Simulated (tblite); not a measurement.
## Run report: C4H7FGeN2, geometry relaxation (part 1 of 2)

System: C4H7FGeN2, SMILES Cc1c(F)cn[n]1[GeH3].
Method: GFN2-xTB geometry optimisation, gas phase (tblite 0.8.0).

It belongs to a series of runs on one base structure; here: Si replaced by Ge.

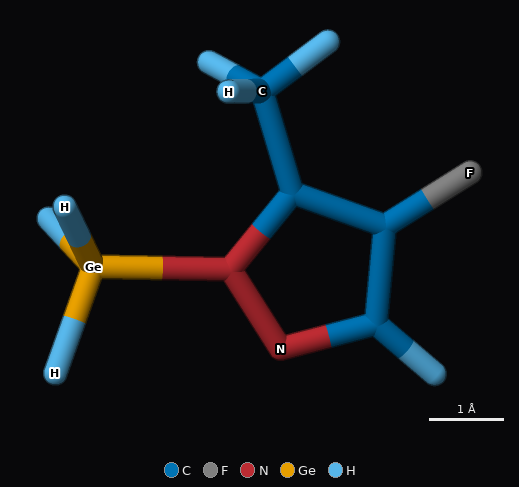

*The input geometry (stick view, seen at a tilt). Sticks mark near contacts.*

Bond lengths as drawn: C–C 1.36 to 1.50 Å, C–F 1.37 Å, C–H 1.09 to 1.12 Å, C–N 1.34 to 1.35 Å, Ge–H 1.55 Å, Ge–N 1.87 Å and N–N 1.33 Å.

## The input
```
{"job": {"kind": "relax", "xc": "GFN2-xTB", "basis": "xTB"}, "charge": 0, "multiplicity": 1}
C      0.083700     1.775900     0.000900
C     -0.517500     0.408800    -0.079400
C     -1.836000     0.084600    -0.205800
F     -2.891800     0.952500    -0.315500
C     -1.898000    -1.291700    -0.210600
N     -0.650600    -1.778400    -0.092800
N      0.184400    -0.744900    -0.014700
Ge     2.033200    -0.927800     0.234700
H      0.764600     1.931800    -0.856500
H     -0.728700     2.547300    -0.026900
H      0.639400     1.891000     0.947100
H     -2.789800    -1.902600    -0.304500
H      2.452700    -2.368000    -0.149200
H      2.775500     0.089700    -0.667700
H      2.374500    -0.660100     1.718800
```

The first line tells a small driver script what to run in tblite; the rest is the geometry in Å.

Run on 1 CPU thread, shared host.

Launched with:
```bash
OMP_NUM_THREADS=1 python <driver script> task.json out
```

## Log
```
step      E/eV     max force
  0    -670.18836    1.575
  1    -670.27810    1.050
  2    -670.31549    0.488
  3    -670.33750    0.341
  4    -670.35472    0.459
  5    -670.37117    0.385
  6    -670.38093    0.307
  7    -670.38880    0.248
  8    -670.39616    0.341
  9    -670.40428    0.419
 10    -670.41136    0.336
 11    -670.41719    0.186
 12    -670.42098    0.134
 13    -670.42292    0.113
 14    -670.42423    0.104
 15    -670.42586    0.106
 16    -670.42787    0.136
 17    -670.42984    0.109
 18    -670.43123    0.084
 19    -670.43211    0.087
 20    -670.43288    0.080
 21    -670.43385    0.125
 22    -670.43493    0.128
 23    -670.43590    0.083
 24    -670.43657    0.074
 25    -670.43698    0.049
 26    -670.43723    0.058
 27    -670.43745    0.045
 28    -670.43773    0.053
 29    -670.43810    0.063
 30    -670.43853    0.056
 31    -670.43891    0.063
 32    -670.43920    0.062
 33    -670.43949    0.057
 34    -670.43990    0.066
 35    -670.44046    0.067
 36    -670.44104    0.062
 37    -670.44142    0.035
 38    -670.44157    0.025
 39    -670.44163    0.017
 40    -670.44167    0.015
 41    -670.44171    0.013
 42    -670.44174    0.012
 43    -670.44175    0.009
```

## Trajectory as extended XYZ (Å, eV, eV/Å), 32 of the 44 frames kept, from step=0 to step=43
```
15
Properties=species:S:1:pos:R:3:forces:R:3 step=0 energy=-670.18836
C     0.0837    1.7759    0.0009   -0.1980   0.3240  -0.0550
C    -0.5175    0.4088   -0.0794    0.6910   1.4080   0.1440
C    -1.8360    0.0846   -0.2058   -1.0650   0.7590  -0.1240
F    -2.8918    0.9525   -0.3155    0.7560  -0.5100   0.0930
C    -1.8980   -1.2917   -0.2106    0.6760  -1.2680   0.0100
N    -0.6506   -1.7784   -0.0928   -1.1530  -0.5270  -0.1180
N     0.1844   -0.7449   -0.0147   -0.0470   0.5890   0.0080
Ge    2.0332   -0.9278    0.2347    0.4610  -0.4530  -0.0290
H     0.7646    1.9318   -0.8565   -0.2450   0.0540   0.4350
H    -0.7287    2.5473   -0.0269    0.7210  -0.7100  -0.0240
H     0.6394    1.8910    0.9471   -0.1020  -0.0050  -0.3920
H    -2.7898   -1.9026   -0.3045    0.5840   0.0260   0.0740
H     2.4527   -2.3680   -0.1492   -0.3990   0.6810   0.1750
H     2.7755    0.0897   -0.6677   -0.4490  -0.3410   0.3610
H     2.3745   -0.6601    1.7188   -0.2310  -0.0250  -0.5580
15
Properties=species:S:1:pos:R:3:forces:R:3 step=1 energy=-670.27810
C     0.0809    1.7805    0.0001    0.2270   0.3270   0.0330
C    -0.5076    0.4289   -0.0773   -0.8920   0.0640  -0.0330
C    -1.8513    0.0954   -0.2075    0.9450  -0.4500   0.0840
F    -2.8810    0.9452   -0.3142   -0.0590   0.0690   0.0070
C    -1.8883   -1.3098   -0.2104   -0.0940   0.4380  -0.0550
N    -0.6671   -1.7859   -0.0945    0.2780  -0.1290   0.0160
N     0.1837   -0.7365   -0.0146   -0.1770   0.1410  -0.0030
Ge    2.0398   -0.9342    0.2343    0.1550  -0.2890  -0.0250
H     0.7611    1.9325   -0.8503   -0.1070   0.1100   0.2640
H    -0.7184    2.5372   -0.0273    0.3370  -0.3090  -0.0340
H     0.6380    1.8909    0.9415   -0.0220   0.0480  -0.2590
H    -2.7815   -1.9022   -0.3034    0.3290  -0.1960   0.0450
H     2.4470   -2.3583   -0.1467   -0.3390   0.4990   0.1270
H     2.7691    0.0849   -0.6625   -0.3890  -0.2990   0.3120
H     2.3712   -0.6605    1.7108   -0.1920  -0.0230  -0.4790
15
Properties=species:S:1:pos:R:3:forces:R:3 step=3 energy=-670.33750
C     0.0868    1.7879    0.0010    0.0210  -0.1870   0.0130
C    -0.5208    0.4402   -0.0761    0.2110  -0.1580   0.0410
C    -1.8392    0.0892   -0.2068   -0.1430   0.0240  -0.0160
F    -2.8751    0.9413   -0.3129   -0.0090  -0.0390   0.0100
C    -1.8847   -1.3068   -0.2122    0.1390  -0.0550  -0.0120
N    -0.6624   -1.7889   -0.0946    0.1880   0.2660   0.0030
N     0.1772   -0.7281   -0.0144    0.1270   0.0420   0.0340
Ge    2.0445   -0.9456    0.2333   -0.3120   0.0900  -0.0050
H     0.7576    1.9378   -0.8398    0.1380   0.1140  -0.0660
H    -0.7045    2.5257   -0.0289   -0.0650   0.1620  -0.0250
H     0.6383    1.8931    0.9315    0.1520   0.0630   0.0810
H    -2.7655   -1.9104   -0.3013    0.1560  -0.1990   0.0180
H     2.4309   -2.3366   -0.1412   -0.2190   0.0460   0.0050
H     2.7505    0.0708   -0.6479   -0.2520  -0.1610   0.1630
H     2.3619   -0.6616    1.6884   -0.1310  -0.0070  -0.2460
15
Properties=species:S:1:pos:R:3:forces:R:3 step=4 energy=-670.35472
C     0.0899    1.7865    0.0018   -0.0470  -0.1320  -0.0040
C    -0.5216    0.4411   -0.0746    0.3090  -0.0710   0.0330
C    -1.8373    0.0870   -0.2069   -0.2360   0.1170  -0.0220
F    -2.8729    0.9388   -0.3122   -0.0410  -0.0270   0.0050
C    -1.8801   -1.3064   -0.2133    0.1270  -0.1700  -0.0010
N    -0.6556   -1.7838   -0.0946    0.1090   0.1280  -0.0050
N     0.1773   -0.7237   -0.0136    0.2430   0.0330   0.0430
Ge    2.0392   -0.9483    0.2327   -0.4250   0.1730  -0.0040
H     0.7594    1.9428   -0.8369    0.1680   0.0780  -0.1230
H    -0.7002    2.5247   -0.0302   -0.0920   0.1860  -0.0090
H     0.6420    1.8955    0.9291    0.1690   0.0490   0.1480
H    -2.7551   -1.9187   -0.3000    0.1400  -0.1750   0.0090
H     2.4189   -2.3262   -0.1387   -0.1700  -0.1650  -0.0520
H     2.7367    0.0609   -0.6378   -0.1580  -0.0400   0.0450
H     2.3549   -0.6622    1.6731   -0.0960   0.0170  -0.0640
15
Properties=species:S:1:pos:R:3:forces:R:3 step=6 energy=-670.38093
C     0.0948    1.7844    0.0029    0.0320   0.1550  -0.0030
C    -0.5163    0.4410   -0.0717    0.0350   0.1360  -0.0170
C    -1.8366    0.0853   -0.2070    0.0040   0.0470   0.0060
F    -2.8729    0.9347   -0.3109   -0.0390  -0.0320   0.0020
C    -1.8673   -1.3100   -0.2150    0.0610  -0.1140   0.0120
N    -0.6391   -1.7747   -0.0947    0.0110  -0.1290  -0.0070
N     0.1860   -0.7148   -0.0106   -0.0070   0.0190  -0.0040
Ge    2.0117   -0.9469    0.2313   -0.1550  -0.0180  -0.0150
H     0.7689    1.9535   -0.8364    0.0590  -0.0090  -0.0310
H    -0.6955    2.5296   -0.0322    0.0100   0.0650   0.0240
H     0.6547    1.9014    0.9305    0.0560   0.0090   0.0370
H    -2.7308   -1.9408   -0.2975    0.1480  -0.1060  -0.0020
H     2.3906   -2.3190   -0.1377   -0.1640  -0.2490  -0.0740
H     2.7081    0.0460   -0.6219   -0.0040   0.1700  -0.1600
H     2.3392   -0.6617    1.6490   -0.0480   0.0570   0.2310
15
Properties=species:S:1:pos:R:3:forces:R:3 step=7 energy=-670.38880
C     0.0973    1.7874    0.0032    0.0690   0.1750   0.0040
C    -0.5137    0.4432   -0.0713   -0.1160   0.1250  -0.0300
C    -1.8360    0.0856   -0.2069    0.1080  -0.0650   0.0150
F    -2.8745    0.9329   -0.3105   -0.0150  -0.0540   0.0030
C    -1.8618   -1.3134   -0.2151    0.0460   0.0220   0.0130
N    -0.6331   -1.7745   -0.0949   -0.0090  -0.0910  -0.0040
N     0.1886   -0.7120   -0.0098   -0.1400   0.0320  -0.0300
Ge    1.9985   -0.9465    0.2305    0.1190  -0.1070   0.0020
H     0.7736    1.9566   -0.8375    0.0040  -0.0200   0.0270
H    -0.6945    2.5335   -0.0322    0.0620   0.0240   0.0310
H     0.6602    1.9034    0.9323    0.0020   0.0070  -0.0340
H    -2.7201   -1.9504   -0.2968    0.1180  -0.0930  -0.0070
H     2.3780   -2.3239   -0.1395   -0.1880  -0.1550  -0.0480
H     2.6996    0.0461   -0.6215   -0.0050   0.1540  -0.1540
H     2.3334   -0.6600    1.6481   -0.0530   0.0470   0.2110
15
Properties=species:S:1:pos:R:3:forces:R:3 step=8 energy=-670.39616
C     0.1006    1.7927    0.0035    0.0590   0.1000   0.0050
C    -0.5125    0.4472   -0.0714   -0.1880   0.0850  -0.0310
C    -1.8347    0.0850   -0.2066    0.1240  -0.0900   0.0150
F    -2.8760    0.9300   -0.3100    0.0040  -0.0830   0.0040
C    -1.8551   -1.3164   -0.2149   -0.1030   0.0760  -0.0010
N    -0.6282   -1.7753   -0.0951    0.0570  -0.0110   0.0080
N     0.1886   -0.7087   -0.0096   -0.1250   0.0290  -0.0380
Ge    1.9889   -0.9478    0.2299    0.3180  -0.1220   0.0240
H     0.7783    1.9591   -0.8382   -0.0280  -0.0160   0.0570
H    -0.6927    2.5380   -0.0317    0.0910   0.0200   0.0340
H     0.6655    1.9055    0.9335   -0.0300   0.0110  -0.0730
H    -2.7083   -1.9613   -0.2964    0.1030  -0.0530  -0.0090
H     2.3627   -2.3314   -0.1420   -0.2000  -0.0700  -0.0230
H     2.6915    0.0489   -0.6239   -0.0210   0.0990  -0.1150
H     2.3269   -0.6577    1.6510   -0.0610   0.0250   0.1430
15
Properties=species:S:1:pos:R:3:forces:R:3 step=10 energy=-670.41136
C     0.1089    1.8060    0.0043   -0.0550  -0.1190  -0.0070
C    -0.5148    0.4595   -0.0725   -0.0420  -0.0820   0.0000
C    -1.8311    0.0807   -0.2059   -0.0340  -0.0280  -0.0050
F    -2.8788    0.9177   -0.3087   -0.0370  -0.0800  -0.0020
C    -1.8438   -1.3215   -0.2145   -0.1190   0.0450  -0.0070
N    -0.6160   -1.7739   -0.0954    0.0770   0.1680   0.0140
N     0.1871   -0.6982   -0.0106    0.1240   0.0540  -0.0110
Ge    1.9848   -0.9550    0.2304    0.3330   0.0040   0.0450
H     0.7877    1.9645   -0.8371   -0.0420   0.0000   0.0410
H    -0.6834    2.5505   -0.0285    0.0900   0.0650   0.0260
H     0.6763    1.9112    0.9329   -0.0420   0.0120  -0.0580
H    -2.6772   -1.9889   -0.2961   -0.0270   0.0020  -0.0180
H     2.3165   -2.3517   -0.1489   -0.1620   0.0300   0.0130
H     2.6710    0.0586   -0.6341   -0.0190  -0.0390  -0.0140
H     2.3083   -0.6517    1.6629   -0.0440  -0.0310  -0.0170
15
Properties=species:S:1:pos:R:3:forces:R:3 step=11 energy=-670.41719
C     0.1112    1.8094    0.0044   -0.0900  -0.1430  -0.0110
C    -0.5169    0.4634   -0.0730    0.0700  -0.0900   0.0150
C    -1.8304    0.0783   -0.2057   -0.0980  -0.0020  -0.0120
F    -2.8808    0.9103   -0.3081   -0.0760  -0.0430  -0.0060
C    -1.8413   -1.3229   -0.2145    0.0430   0.0080   0.0060
N    -0.6094   -1.7696   -0.0953    0.0260   0.1490   0.0060
N     0.1895   -0.6921   -0.0114    0.1710   0.0500   0.0040
Ge    1.9914   -0.9582    0.2317    0.1700   0.0700   0.0310
H     0.7906    1.9667   -0.8355   -0.0370  -0.0050   0.0100
H    -0.6767    2.5573   -0.0265    0.0600   0.0780   0.0180
H     0.6798    1.9139    0.9310   -0.0330  -0.0030  -0.0220
H    -2.6642   -2.0009   -0.2964   -0.0860   0.0130  -0.0200
H     2.2921   -2.3599   -0.1516   -0.1220   0.0360   0.0200
H     2.6616    0.0620   -0.6390    0.0160  -0.0700   0.0080
H     2.2991   -0.6498    1.6679   -0.0150  -0.0470  -0.0470
15
Properties=species:S:1:pos:R:3:forces:R:3 step=12 energy=-670.42098
C     0.1111    1.8093    0.0043   -0.0730  -0.0810  -0.0080
C    -0.5176    0.4646   -0.0731    0.0800  -0.0530   0.0150
C    -1.8310    0.0761   -0.2057   -0.0770   0.0660  -0.0090
F    -2.8838    0.9048   -0.3079   -0.0810  -0.0260  -0.0070
C    -1.8384   -1.3232   -0.2143    0.0310  -0.0720   0.0020
N    -0.6048   -1.7644   -0.0951    0.0740   0.0400   0.0070
N     0.1938   -0.6871   -0.0119    0.1300   0.0320   0.0110
Ge    1.9992   -0.9593    0.2331    0.0080   0.0870   0.0110
H     0.7916    1.9681   -0.8340   -0.0330  -0.0170  -0.0150
H    -0.6710    2.5628   -0.0248    0.0260   0.0670   0.0100
H     0.6813    1.9156    0.9291   -0.0260  -0.0230   0.0060
H    -2.6574   -2.0085   -0.2970   -0.0470   0.0630  -0.0130
H     2.2738   -2.3642   -0.1529   -0.0880   0.0290   0.0210
H     2.6559    0.0629   -0.6421    0.0590  -0.0650   0.0040
H     2.2929   -0.6495    1.6703    0.0160  -0.0470  -0.0350
15
Properties=species:S:1:pos:R:3:forces:R:3 step=14 energy=-670.42423
C     0.1082    1.8067    0.0040    0.0040   0.0560   0.0040
C    -0.5171    0.4633   -0.0728   -0.0260   0.0340   0.0000
C    -1.8327    0.0757   -0.2059    0.0240  -0.0010   0.0040
F    -2.8897    0.9001   -0.3081   -0.0280  -0.0360  -0.0020
C    -1.8347   -1.3245   -0.2140    0.0570  -0.0270   0.0020
N    -0.5983   -1.7601   -0.0946    0.0450  -0.0610  -0.0010
N     0.2008   -0.6828   -0.0119   -0.0320   0.0120   0.0040
Ge    2.0061   -0.9566    0.2345   -0.0870   0.0280  -0.0140
H     0.7897    1.9675   -0.8335   -0.0300  -0.0300  -0.0240
H    -0.6658    2.5690   -0.0231   -0.0070   0.0220   0.0030
H     0.6802    1.9150    0.9277   -0.0180  -0.0380   0.0160
H    -2.6559   -2.0094   -0.2981    0.0170   0.0730  -0.0040
H     2.2580   -2.3647   -0.1523   -0.0600   0.0240   0.0200
H     2.6565    0.0604   -0.6443    0.0990  -0.0270  -0.0180
H     2.2903   -0.6518    1.6705    0.0430  -0.0290   0.0090
15
Properties=species:S:1:pos:R:3:forces:R:3 step=15 energy=-670.42586
C     0.1065    1.8066    0.0039    0.0340   0.0890   0.0080
C    -0.5172    0.4633   -0.0726   -0.0810   0.0680  -0.0060
C    -1.8332    0.0756   -0.2059    0.0640  -0.0540   0.0080
F    -2.8939    0.8968   -0.3083    0.0170  -0.0580   0.0020
C    -1.8309   -1.3259   -0.2137    0.0270   0.0200  -0.0030
N    -0.5938   -1.7596   -0.0944    0.0180  -0.0540  -0.0040
N     0.2037   -0.6805   -0.0117   -0.0980   0.0120  -0.0020
Ge    2.0070   -0.9539    0.2348   -0.0730  -0.0120  -0.0200
H     0.7877    1.9661   -0.8341   -0.0220  -0.0260  -0.0210
H    -0.6637    2.5729   -0.0222   -0.0180  -0.0010   0.0000
H     0.6789    1.9135    0.9276   -0.0100  -0.0340   0.0150
H    -2.6555   -2.0070   -0.2989    0.0440   0.0550   0.0000
H     2.2489   -2.3641   -0.1513   -0.0500   0.0280   0.0200
H     2.6605    0.0582   -0.6460    0.1020  -0.0160  -0.0190
H     2.2908   -0.6540    1.6709    0.0480  -0.0170   0.0200
15
Properties=species:S:1:pos:R:3:forces:R:3 step=17 energy=-670.42984
C     0.1039    1.8109    0.0042    0.0370   0.0580   0.0090
C    -0.5203    0.4681   -0.0721   -0.0900   0.0590  -0.0050
C    -1.8330    0.0724   -0.2056    0.0530  -0.0640   0.0090
F    -2.9035    0.8824   -0.3086    0.0630  -0.0810   0.0060
C    -1.8185   -1.3297   -0.2132   -0.0750   0.0580  -0.0160
N    -0.5806   -1.7590   -0.0942   -0.0330   0.0450  -0.0080
N     0.2070   -0.6717   -0.0113   -0.1030   0.0360  -0.0040
Ge    2.0049   -0.9475    0.2346    0.0050  -0.0490  -0.0130
H     0.7823    1.9618   -0.8372    0.0060   0.0050  -0.0080
H    -0.6586    2.5849   -0.0195   -0.0360  -0.0260  -0.0020
H     0.6762    1.9081    0.9286    0.0190  -0.0020   0.0060
H    -2.6493   -2.0009   -0.3009    0.0440  -0.0330   0.0020
H     2.2168   -2.3625   -0.1480   -0.0190   0.0140   0.0110
H     2.6752    0.0512   -0.6518    0.0800  -0.0250   0.0110
H     2.2931   -0.6606    1.6733    0.0490   0.0050   0.0030
15
Properties=species:S:1:pos:R:3:forces:R:3 step=18 energy=-670.43123
C     0.1037    1.8141    0.0045    0.0120   0.0160   0.0050
C    -0.5229    0.4718   -0.0719   -0.0340   0.0240   0.0010
C    -1.8324    0.0701   -0.2054    0.0050  -0.0150   0.0030
F    -2.9058    0.8746   -0.3085    0.0250  -0.0510   0.0020
C    -1.8146   -1.3306   -0.2134   -0.0740   0.0320  -0.0160
N    -0.5762   -1.7576   -0.0944   -0.0400   0.0730  -0.0080
N     0.2064   -0.6670   -0.0111   -0.0370   0.0410   0.0000
Ge    2.0033   -0.9461    0.2342    0.0230  -0.0290  -0.0030
H     0.7807    1.9605   -0.8386    0.0140   0.0190   0.0000
H    -0.6572    2.5892   -0.0185   -0.0350  -0.0200   0.0000
H     0.6761    1.9061    0.9292    0.0260   0.0140   0.0000
H    -2.6449   -2.0001   -0.3017    0.0120  -0.0730  -0.0010
H     2.2026   -2.3619   -0.1466   -0.0060  -0.0070   0.0030
H     2.6820    0.0478   -0.6537    0.0650  -0.0370   0.0270
H     2.2947   -0.6629    1.6741    0.0450   0.0100  -0.0140
15
Properties=species:S:1:pos:R:3:forces:R:3 step=19 energy=-670.43211
C     0.1040    1.8164    0.0048   -0.0110  -0.0120   0.0010
C    -0.5248    0.4747   -0.0718    0.0150   0.0100   0.0070
C    -1.8320    0.0686   -0.2052   -0.0370   0.0230  -0.0020
F    -2.9066    0.8691   -0.3084   -0.0280  -0.0070  -0.0030
C    -1.8135   -1.3308   -0.2138   -0.0440   0.0050  -0.0110
N    -0.5743   -1.7555   -0.0947   -0.0300   0.0620  -0.0070
N     0.2053   -0.6634   -0.0110    0.0200   0.0280   0.0050
Ge    2.0025   -0.9459    0.2338    0.0190  -0.0060   0.0040
H     0.7801    1.9603   -0.8394    0.0140   0.0270   0.0060
H    -0.6570    2.5914   -0.0179   -0.0270  -0.0090   0.0030
H     0.6767    1.9053    0.9295    0.0250   0.0230  -0.0060
H    -2.6418   -2.0015   -0.3021   -0.0120  -0.0860  -0.0040
H     2.1940   -2.3618   -0.1458    0.0010  -0.0260  -0.0030
H     2.6868    0.0451   -0.6541    0.0550  -0.0430   0.0320
H     2.2962   -0.6640    1.6741    0.0420   0.0100  -0.0220
15
Properties=species:S:1:pos:R:3:forces:R:3 step=21 energy=-670.43385
C     0.1037    1.8202    0.0053   -0.0300  -0.0170  -0.0030
C    -0.5282    0.4801   -0.0711    0.0360  -0.0150   0.0080
C    -1.8332    0.0675   -0.2050   -0.0710   0.0590  -0.0080
F    -2.9109    0.8600   -0.3084   -0.1000   0.0740  -0.0090
C    -1.8142   -1.3304   -0.2153    0.0330  -0.0320   0.0020
N    -0.5727   -1.7489   -0.0956    0.0070  -0.0210  -0.0030
N     0.2042   -0.6556   -0.0105    0.0500  -0.0130   0.0040
Ge    2.0021   -0.9461    0.2335   -0.0030   0.0060   0.0080
H     0.7797    1.9616   -0.8401   -0.0030   0.0320   0.0190
H    -0.6584    2.5942   -0.0167   -0.0040   0.0090   0.0090
H     0.6790    1.9055    0.9295    0.0060   0.0340  -0.0200
H    -2.6372   -2.0089   -0.3031   -0.0010  -0.0440  -0.0050
H     2.1795   -2.3631   -0.1444    0.0070  -0.0440  -0.0080
H     2.6998    0.0372   -0.6527    0.0410  -0.0380   0.0250
H     2.3023   -0.6653    1.6727    0.0320   0.0110  -0.0180
15
Properties=species:S:1:pos:R:3:forces:R:3 step=22 energy=-670.43493
C     0.1027    1.8223    0.0057   -0.0270  -0.0050  -0.0030
C    -0.5303    0.4831   -0.0705    0.0060  -0.0230   0.0020
C    -1.8353    0.0680   -0.2050   -0.0580   0.0440  -0.0080
F    -2.9164    0.8557   -0.3087   -0.0910   0.0890  -0.0080
C    -1.8146   -1.3304   -0.2162    0.0570  -0.0280   0.0080
N    -0.5716   -1.7449   -0.0963    0.0210  -0.0620  -0.0010
N     0.2043   -0.6508   -0.0101    0.0240  -0.0310  -0.0010
Ge    2.0023   -0.9461    0.2335   -0.0080  -0.0090   0.0050
H     0.7789    1.9632   -0.8402   -0.0160   0.0320   0.0220
H    -0.6599    2.5960   -0.0156    0.0090   0.0160   0.0120
H     0.6804    1.9063    0.9289   -0.0090   0.0370  -0.0260
H    -2.6349   -2.0143   -0.3039    0.0310   0.0000  -0.0020
H     2.1708   -2.3646   -0.1435    0.0080  -0.0410  -0.0070
H     2.7111    0.0305   -0.6509    0.0290  -0.0300   0.0150
H     2.3082   -0.6661    1.6711    0.0240   0.0120  -0.0080
```

Run time: the GFN2-xTB geometry optimisation behind this (15 atoms in its input) needed 0.45 s on one thread of Arm Neoverse N1, with a peak memory of 0.18 GiB. The machine was shared with other jobs, which can slow a run.
